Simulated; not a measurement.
# SnH$_{5}$ClO: geometry relaxation

SnH$_{5}$ClO, computed with RKS BHLYP-D4/def2-SVP.

The input holds or restrains some coordinates. It belongs to a series of runs on one base structure; here: pulled along the bonds that form and break, towards end A. Figures and captions count atoms from 1; the log counts them from 0 in places.

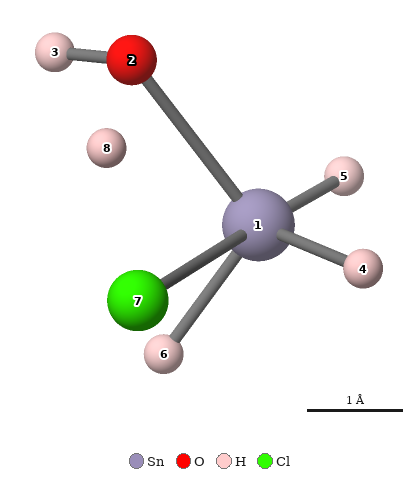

**Figure 1.** The starting structure (ball-and-stick view, seen at a tilt; atoms are numbered from 1 in the order of the input). Sticks mark near contacts.

Input:
```yaml
crystal:
  periodic: [false, false, false]
  atoms:
    - { symbol: Sn, position_ang: [0.0, 0.0, 0.0] }
    - { symbol: O, position_ang: [0.0, 0.0, 2.31] }
    - { symbol: H, position_ang: [-0.9095, -0.2814, 2.6471] }
    - { symbol: H, position_ang: [1.6408, 0.0, -0.5794] }
    - { symbol: H, position_ang: [-0.8195, 1.4198, -0.5794] }
    - { symbol: H, position_ang: [-0.8195, -1.4198, -0.5794] }
    - { symbol: Cl, position_ang: [1.4144, -2.1479, 0.8545] }
    - { symbol: H, position_ang: [0.7344, -1.1152, 2.0705] }
basis:
  gaussian: { orbitals: def2-SVP }
hamiltonian:
  xc: { name: BHLYP }
  dispersion: d4
relax:
  f_tol: 0.15
  max_steps: 25
  restrain:
    - { distance: [0, 6], at: 3.61, k: 30.0 }
    - { distance: [7, 1], at: 2.21, k: 30.0 }
    - { distance: [0, 1], at: 1.96, k: 30.0 }
    - { distance: [7, 6], at: 1.37, k: 30.0 }
output:
  orbitals: {}
```

Hardware: 1 thread of Intel Xeon (Granite Rapids), 32 GiB of memory available, shared host.

Command:
```bash
dft run input.yaml --threads 1 --pin off --max-ram 2048MiB --backend cpu --events-out ev --progress --plain --runs-dir out
```

Output:
```
The last accepted step is kept in [file] (removed where the run ends without a failure and the disk answers)
Engine: dft, x86_64-unknown-linux-gnu
Functional definition: BHLYP
  parameter a = 0.5
  exchange = (1 - a)*b88_x + a*exact_x
  correlation = lyp_c
957 factors; integrals over basis functions are off by at most 3.1e-4 eV
mean field evaluation 1: about -20469.2433 eV, gradient 3.8e1 eV
mean field evaluation 2: about -20466.8375 eV, gradient 5.3e1 eV
mean field evaluation 4: about -20472.0274 eV, gradient 1.1e0 eV
mean field evaluation 8: about -20472.0310 eV, gradient 1.1e-2 eV
mean field -20472.03097699 eV, -752.3332619633 hartree, gradient 3.1e-5 eV, S^2 0.000000; 0 other end points of the search recorded, 0 dependent functions left out
the calculation of the forces begins
reference -20472.03114526 eV, -752.3332681474 hartree; 26, 26 occupied and 57, 57 virtual orbitals, 957 factors
relax step   1: F+E_penalty+E_count = -20472.24331715 eV  Δ(F+E_penalty+E_count) = +0.000e0 eV  max|allowed force component| = 2.628e0 eV/Å  E_restraint = 26.90127290 eV  max|allowed force component, restraints' pulls added| = 2.653e1 eV/Å  Δτ_max = 0.0000 Å  (24 SCF iters, accepted)
  distance Sn 0 - Cl 6 = 2.7100 Å
  distance H 7 - O 1 = 1.3566 Å
  distance Sn 0 - O 1 = 2.3100 Å
  distance H 7 - Cl 6 = 1.7342 Å
these checks for a lower state are left out or cut short: starts, cluster_reference, orbital_swaps, neighbouring_geometries, increment
957 factors; integrals over basis functions are off by at most 3.6e-4 eV
mean field evaluation 16: about -20472.0933 eV, gradient 9.8e-1 eV
mean field -20472.10021553 eV, -752.3358064327 hartree, gradient 1.3e-5 eV, S^2 0.000000; 0 other end points of the search recorded, 0 dependent functions left out
[... from here on the field's lines of each further geometry are left out, up to the last ...]
relax step   2: F+E_penalty+E_count = -20472.30836744 eV  Δ(F+E_penalty+E_count) = -6.505e-2 eV  max|allowed force component| = 2.996e0 eV/Å  E_restraint = 11.50792307 eV  max|allowed force component, restraints' pulls added| = 1.931e1 eV/Å  Δτ_max = 0.1949 Å  (30 SCF iters, accepted)
relax step   3: F+E_penalty+E_count = -20472.67518077 eV  Δ(F+E_penalty+E_count) = -3.668e-1 eV  max|allowed force component| = 3.906e0 eV/Å  E_restraint = 3.48010407 eV  max|allowed force component, restraints' pulls added| = 9.063e0 eV/Å  Δτ_max = 0.1948 Å  (31 SCF iters, accepted)
relax step   4: F+E_penalty+E_count = -20473.26676068 eV  Δ(F+E_penalty+E_count) = -5.916e-1 eV  max|allowed force component| = 2.542e0 eV/Å  E_restraint = 0.38421071 eV  max|allowed force component, restraints' pulls added| = 3.299e0 eV/Å  Δτ_max = 0.1948 Å  (28 SCF iters, accepted)
relax step   5: F+E_penalty+E_count = -20473.66339541 eV  Δ(F+E_penalty+E_count) = -3.966e-1 eV  max|allowed force component| = 1.101e0 eV/Å  E_restraint = 0.03279442 eV  max|allowed force component, restraints' pulls added| = 7.043e-1 eV/Å  Δτ_max = 0.1903 Å  (28 SCF iters, accepted)
relax step   6: F+E_penalty+E_count = -20473.69412986 eV  Δ(F+E_penalty+E_count) = -3.073e-2 eV  max|allowed force component| = 9.506e-1 eV/Å  E_restraint = 0.02722915 eV  max|allowed force component, restraints' pulls added| = 3.151e-1 eV/Å  Δτ_max = 0.2000 Å  (28 SCF iters, accepted)
relax step   7: F+E_penalty+E_count = -20473.70770280 eV  Δ(F+E_penalty+E_count) = -1.357e-2 eV  max|allowed force component| = 1.002e0 eV/Å  E_restraint = 0.03133606 eV  max|allowed force component, restraints' pulls added| = 1.716e-1 eV/Å  Δτ_max = 0.1311 Å  (27 SCF iters, accepted)
relax step   8: F+E_penalty+E_count = -20473.65323414 eV  Δ(F+E_penalty+E_count) = +5.447e-2 eV  max|allowed force component| = 1.456e0 eV/Å  E_restraint = 0.00521194 eV  max|allowed force component, restraints' pulls added| = 1.496e0 eV/Å  Δτ_max = 0.1921 Å  (27 SCF iters, rejected (line search))
relax step   9: F+E_penalty+E_count = -20473.72022747 eV  Δ(F+E_penalty+E_count) = -1.252e-2 eV  max|allowed force component| = 9.537e-1 eV/Å  E_restraint = 0.03022381 eV  max|allowed force component, restraints' pulls added| = 1.425e-1 eV/Å  Δτ_max = 0.0959 Å  (23 SCF iters, accepted)
relax step  10: F+E_penalty+E_count = -20473.70887619 eV  Δ(F+E_penalty+E_count) = +1.135e-2 eV  max|allowed force component| = 1.061e0 eV/Å  E_restraint = 0.01693258 eV  max|allowed force component, restraints' pulls added| = 5.169e-1 eV/Å  Δτ_max = 0.0977 Å  (26 SCF iters, accepted)
the calculation of the forces begins
reference -20473.54351394 eV, -752.3888466712 hartree; 26, 26 occupied and 57, 57 virtual orbitals, 957 factors
relax step  11: F+E_penalty+E_count = -20473.73261877 eV  Δ(F+E_penalty+E_count) = -2.374e-2 eV  max|allowed force component| = 7.974e-1 eV/Å  E_restraint = 0.03094250 eV  max|allowed force component, restraints' pulls added| = 2.926e-2 eV/Å  Δτ_max = 0.1500 Å  (27 SCF iters, accepted)
  distance Sn 0 - Cl 6 = 3.6135 Å
  distance H 7 - O 1 = 2.1995 Å
  distance Sn 0 - O 1 = 1.9752 Å
  distance H 7 - Cl 6 = 1.3287 Å
957 factors; integrals over basis functions are off by at most 5.8e-4 eV
mean field evaluation 96: about -20473.5433 eV, gradient 2.9e-4 eV
```

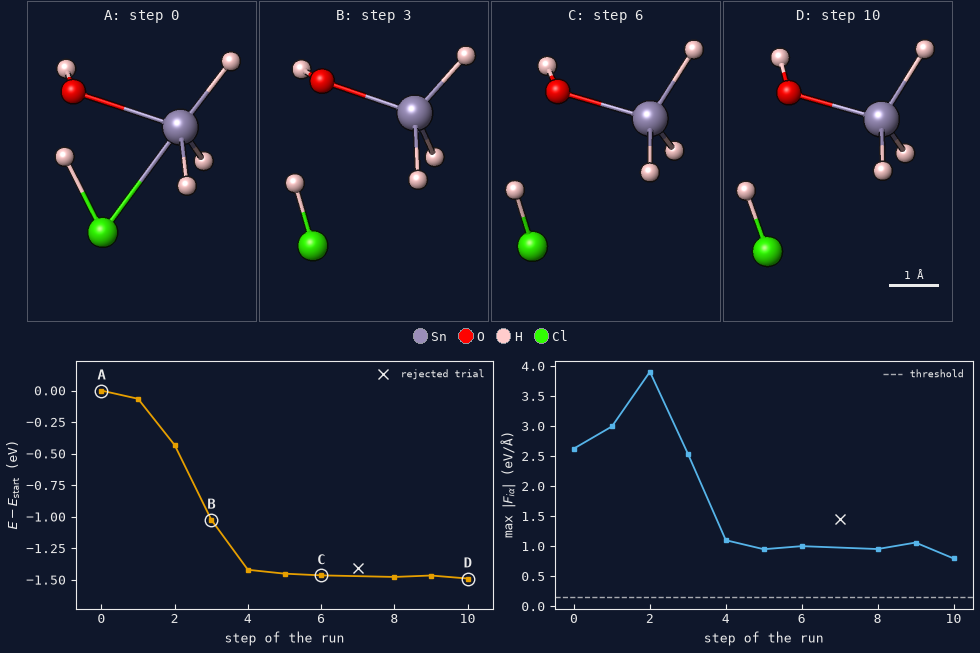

**Figure 2.** Frames of the restrained relaxation (ball-and-stick view, seen at a tilt) above the curves, on which the letters mark them (the first geometry is step 0 here and step 1 in the log).

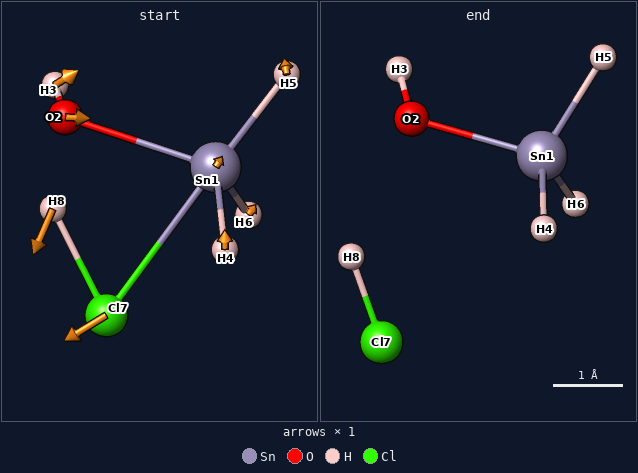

**Figure 3.** Before (left) and after (right) the restrained relaxation, at one scale (ball-and-stick view, seen at a tilt). The orange arrows give the displacements, at true length. Over 10 geometry steps the energy falls by 1.489 eV. The largest force component goes from 2.6 to 0.8 eV/Å. The line search rejected the trial step at point 7 (counted from 0) and went back. The largest moves after the best rigid fit, 0.76 Å, are those of Cl7 and H8. By element the largest moves are H 0.76 Å, Cl 0.76 Å, O 0.40 Å, Sn 0.20 Å. Among the contacts that change: Sn1–Cl7 2.710 → 3.613 Å, Cl7–H8 1.734 → 1.329 Å, Sn1–O2 2.310 → 1.975 Å, O2–H3 1.010 → 0.954 Å. New bonds form: Cl7–H8 (1.73 → 1.33 Å). Bonds break: Sn1–Cl7 (2.71 → 3.61 Å). Among the angles that change: Sn1–O2–H3 109.5° → 115.6°, O2–Sn1–H4 109.4° → 104.1°, H4–Sn1–H6 109.5° → 114.4°. (Atoms are counted from 1 in the order of the input.)

```
mean field -20473.54333690 eV, -752.3888401648 hartree, gradient 1.5e-5 eV, S^2 0.000000; 1 other end points of the search recorded, 0 dependent functions left out
the calculation of the forces begins
reference -20473.54351394 eV, -752.3888466712 hartree; 26, 26 occupied and 57, 57 virtual orbitals, 957 factors
Total energy: -20473.73279582 eV, -752.3958026518 hartree
Atom 0 at    -0.148342     0.129731    -0.041615 Å, force    -0.056901     0.080972    -0.504126 eV/Å
Atom 1 at    -0.099389     0.039631     1.930951 Å, force     0.197769    -0.262321     0.455178 eV/Å
Atom 2 at    -0.943917     0.116464     2.368828 Å, force     0.005057     0.000545     0.019001 eV/Å
Atom 3 at     1.479101     0.254683    -0.489544 Å, force     0.001034     0.009493     0.000505 eV/Å
Atom 4 at    -1.031707     1.539574    -0.440255 Å, force    -0.002775    -0.002789     0.010886 eV/Å
Atom 5 at    -0.937402    -1.256461    -0.636183 Å, force     0.001038     0.001034    -0.003550 eV/Å
Atom 6 at     1.726035    -2.641653     1.323490 Å, force    -0.450457     0.797443     0.791243 eV/Å
Atom 7 at     1.196721    -1.726469     2.128227 Å, force     0.305235    -0.624378    -0.769138 eV/Å
Dipole moment:    -0.402410     0.247371    -0.086988 e Å
```

Trajectory as extended XYZ (Å, eV, eV/Å), 11 frames, from step=1 to step=11:
```
8
Properties=species:S:1:pos:R:3:forces:R:3 step=1 energy=-20472.24332
Sn    0.0000    0.0000    0.0000    0.4770  -0.4213  -0.6494
O     0.0000    0.0000    2.3100   -0.7154  -2.6280  -1.6142
H    -0.9095   -0.2814    2.6471    2.1111   0.5569  -0.6844
H     1.6408    0.0000   -0.5794   -0.6888   0.8072   0.1420
H    -0.8195    1.4198   -0.5794   -0.0413  -0.0250   0.7311
H    -0.8195   -1.4198   -0.5794   -0.2876   0.7754   0.2541
Cl    1.4144   -2.1479    0.8545   -0.1179  -0.0862   2.2251
H     0.7344   -1.1152    2.0705   -0.7372   1.0210  -0.4042
8
Properties=species:S:1:pos:R:3:forces:R:3 step=2 energy=-20472.30837
Sn   -0.0872    0.1348    0.0145    1.7689  -2.9959   0.4698
O    -0.0723    0.0889    2.2276   -0.7551  -1.5634  -1.4363
H    -0.9003   -0.2766    2.6439    1.3829   0.7544  -0.9431
H     1.6263    0.0106   -0.5755   -1.3901   0.6540   0.6433
H    -0.8260    1.4298   -0.5746   -0.9824   1.6436  -0.1587
H    -0.8212   -1.4054   -0.5745    0.0930   1.3030   0.5621
Cl    1.4929   -2.2702    0.9843   -0.9612   1.2950   2.5728
H     0.8289   -1.2565    1.9982    0.8439  -1.0908  -1.7101
8
Properties=species:S:1:pos:R:3:forces:R:3 step=3 energy=-20472.67518
Sn   -0.1412    0.2066    0.0400    2.1869  -3.9058   0.6117
O    -0.1529    0.1869    2.1524   -0.5790  -1.0054  -0.8446
H    -0.8909   -0.2658    2.6290    0.9594   0.7848  -1.0886
H     1.6020    0.0180   -0.5620   -1.5715   0.6465   0.7988
H    -0.8448    1.4618   -0.5820   -1.2766   2.2024  -0.6105
H    -0.8173   -1.3841   -0.5642    0.1274   1.4222   0.6183
Cl    1.5487   -2.3567    1.0801   -0.9459   1.3286   2.0528
H     0.9373   -1.4112    1.9506    1.0993  -1.4732  -1.5380
8
Properties=species:S:1:pos:R:3:forces:R:3 step=4 energy=-20473.26676
Sn   -0.1784    0.2303    0.0427    1.5627  -2.5420  -0.4926
O    -0.2041    0.2361    2.0508   -0.2427  -0.6419   0.3403
H    -0.8752   -0.2386    2.5768    0.5528   0.5623  -0.9218
H     1.5300    0.0487   -0.5203   -1.1291   0.5218   0.6548
H    -0.8874    1.5358   -0.6025   -0.7248   1.2103  -0.2625
H    -0.8178   -1.3228   -0.5368   -0.0833   0.9005   0.4027
Cl    1.6345   -2.4876    1.1960   -0.5673   0.8038   0.9859
H     1.0395   -1.5464    1.9371    0.6318  -0.8147  -0.7068
8
Properties=species:S:1:pos:R:3:forces:R:3 step=5 energy=-20473.66339
Sn   -0.1499    0.1522   -0.0476   -0.4189   0.1990  -0.2312
O    -0.1409    0.1869    1.9286   -0.3897  -0.7011   1.1011
H    -0.8852   -0.1842    2.4341    0.6517   0.4471  -0.7043
H     1.4768    0.1964   -0.4141    0.3851  -0.0023  -0.1422
H    -0.9332    1.5806   -0.5606   -0.0561  -0.0467  -0.0028
H    -0.9684   -1.2551   -0.5079   -0.0849  -0.0780  -0.1346
Cl    1.6946   -2.6161    1.3230   -0.4850   0.8575   0.6620
H     1.1474   -1.6053    1.9883    0.3978  -0.6755  -0.5481
8
Properties=species:S:1:pos:R:3:forces:R:3 step=6 energy=-20473.69413
Sn   -0.1777    0.1629   -0.0426    0.1684   0.1660  -0.7230
O    -0.0607    0.1354    1.9260    0.1558  -0.2505   0.4030
H    -0.8618   -0.1942    2.3173   -0.2092  -0.0176   0.3151
H     1.4561    0.2325   -0.4627    0.0893   0.0160  -0.1171
H    -0.9997    1.5880   -0.5080   -0.0431  -0.0321   0.0668
H    -0.9756   -1.2251   -0.6160   -0.0598  -0.0102   0.0566
Cl    1.5839   -2.6499    1.3894   -0.2328   0.9506   0.7970
H     1.2766   -1.5941    2.1405    0.1314  -0.8223  -0.7983
8
Properties=species:S:1:pos:R:3:forces:R:3 step=7 energy=-20473.70770
Sn   -0.1563    0.1467   -0.0487   -0.1518   0.0447  -0.4697
O    -0.1164    0.0568    1.9241    0.1661  -0.1591   0.4587
H    -0.9568   -0.1207    2.3441    0.0898   0.0112  -0.0147
H     1.4791    0.1975   -0.4813    0.0219   0.0113  -0.0030
H    -0.9753    1.5917   -0.4561    0.0114  -0.0112  -0.0004
H    -0.9991   -1.2127   -0.6388    0.0211   0.0322  -0.0091
Cl    1.5815   -2.6645    1.4108   -0.0669   1.0018   0.6616
H     1.3843   -1.5393    2.0898   -0.0916  -0.9308  -0.6233
8
Properties=species:S:1:pos:R:3:forces:R:3 step=8 energy=-20473.65323 accepted=F
Sn   -0.1506    0.1493   -0.0534   -0.1249   0.0286  -0.4314
O    -0.1096    0.0940    1.9233    0.1058  -0.3356   0.5763
H    -0.9390   -0.0955    2.3642    0.1426   0.0835  -0.1415
H     1.4793    0.1861   -0.5083   -0.0061   0.0251   0.0159
H    -0.9754    1.5847   -0.4734    0.0031   0.0250  -0.0061
H    -1.0104   -1.2104   -0.6159    0.0228   0.0033  -0.0018
Cl    1.7092   -2.6174    1.3395   -0.6847   1.4556   1.3551
H     1.2374   -1.6354    2.1679    0.5413  -1.2856  -1.3665
8
Properties=species:S:1:pos:R:3:forces:R:3 step=9 energy=-20473.72023
Sn   -0.1535    0.1449   -0.0469   -0.1003   0.0815  -0.5091
O    -0.1040    0.0817    1.9262    0.2240  -0.2343   0.4715
H    -0.9403   -0.0846    2.3557    0.0064   0.0150   0.0109
H     1.4811    0.2194   -0.4812    0.0043   0.0032  -0.0068
H    -0.9920    1.5749   -0.4661    0.0017  -0.0063   0.0016
H    -0.9809   -1.2272   -0.6262    0.0162   0.0157   0.0017
Cl    1.6241   -2.6601    1.3773   -0.2159   0.9537   0.7252
H     1.3068   -1.5936    2.1052    0.0637  -0.8284  -0.6951
8
Properties=species:S:1:pos:R:3:forces:R:3 step=10 energy=-20473.70888
Sn   -0.1514    0.1418   -0.0492   -0.0929   0.0969  -0.4717
O    -0.1018    0.0853    1.9247    0.1027  -0.3129   0.5792
H    -0.9410   -0.0335    2.3705    0.1310   0.0493  -0.1075
H     1.4800    0.2178   -0.4930    0.0034   0.0130   0.0004
H    -0.9971    1.5691   -0.4634   -0.0008  -0.0072  -0.0073
H    -0.9749   -1.2335   -0.6221   -0.0003  -0.0039  -0.0050
Cl    1.6921   -2.6372    1.3435   -0.4698   1.0615   0.9544
H     1.2352   -1.6542    2.1330    0.3267  -0.8967  -0.9424
8
Properties=species:S:1:pos:R:3:forces:R:3 step=11 energy=-20473.73262
Sn   -0.1483    0.1297   -0.0416   -0.0569   0.0810  -0.5041
O    -0.0994    0.0396    1.9310    0.1978  -0.2623   0.4552
H    -0.9439    0.1165    2.3688    0.0051   0.0005   0.0190
H     1.4791    0.2547   -0.4895    0.0010   0.0095   0.0005
H    -1.0317    1.5396   -0.4403   -0.0028  -0.0028   0.0109
H    -0.9374   -1.2565   -0.6362    0.0010   0.0010  -0.0036
Cl    1.7260   -2.6417    1.3235   -0.4505   0.7974   0.7912
H     1.1967   -1.7265    2.1282    0.3052  -0.6244  -0.7691
```

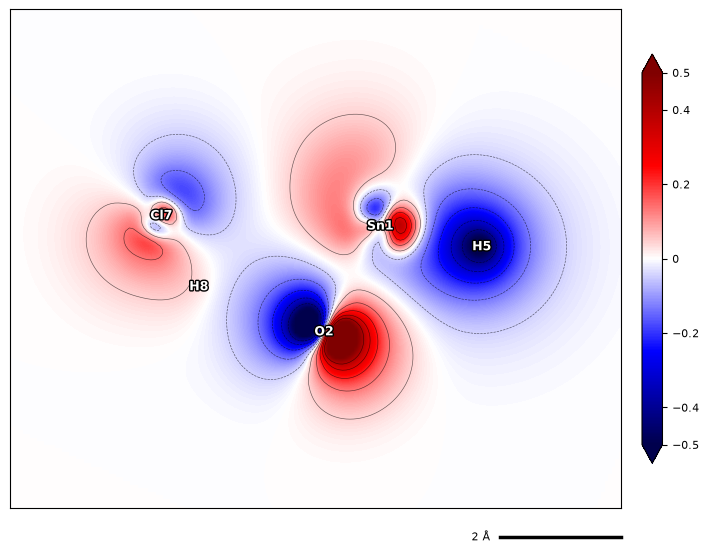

**Figure 4.** One frontier orbital on the plane of atoms O2, Sn1 and H5 (values in Å⁻³ᐟ²; the overall sign is arbitrary). The HOMO, at −9.75 eV. By Hirshfeld shares it lies mainly on O2 (35 %), Sn1 (20 %), H6 (15 %) and H5 (15 %).

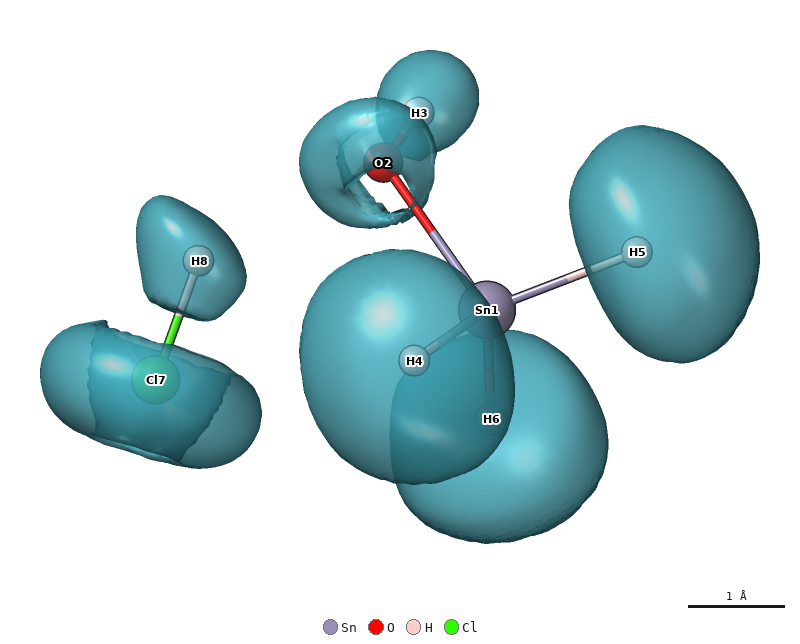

**Figure 5.** Isosurface of the ELF at 0.85 (cyan), seen at a tilt. Core shells and regions of very low density are left out. Along the contacts the grid gives the following. Sn1···Cl7 (3.61 Å): the ELF is only about 0 between them; a non-bonded, intermolecular contact. Sn–O (1.98 Å): the ELF peaks at about 0.85 in the valence shell of O, 0.6 Å from its nucleus, and drops to about 0.15 between the two atoms.

Results in brief:

| quantity | value |
| --- | --- |
| outcome | converged under the restraints of the input |
| total energy | −20473.7328 eV |
| mean-field energy | −20473.5435 eV |
| largest force (length of the vector) at the end, held atoms and coordinates included | 1.210 eV/Å |
| wall time | 27 s |
| peak memory | 0.2 GiB |
